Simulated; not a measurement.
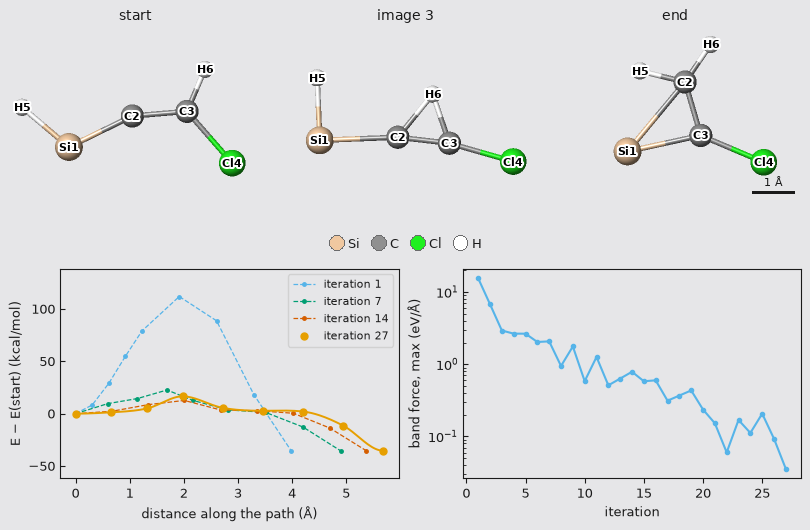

NEB run on C2H2ClSi (charge +1). Images are numbered from 0 (start) to 8 (end). The plot follows the band through its iterations. Style: ball-and-stick. Shown face on.

Theory: RKS PBE0/def2-SVP. Set-up: 7 movable images; climbing image; force threshold 0.05 eV/Å; iteration limit 60; starting path through a guess of the saddle point.

### How did the profile develop, and is the result final?

The run is converged, with reservations. The band converged in 27 iterations. The largest component of the band force went from 16 to 0.036 eV/Å. The climbing image converged on the top of the path. Its curvatures weren't checked. The first iteration put the highest image at 111.9 kcal/mol. The highest point, image 3, lies 16.6 kcal/mol above the start and 51.9 kcal/mol above the end; the end is at −35.4 kcal/mol relative to the start.

Cost: 4.6 min on 1 thread of Intel(R) Xeon(R) 6975P-C (Granite Rapids), with other jobs on the host, peak memory 0.16 GiB.
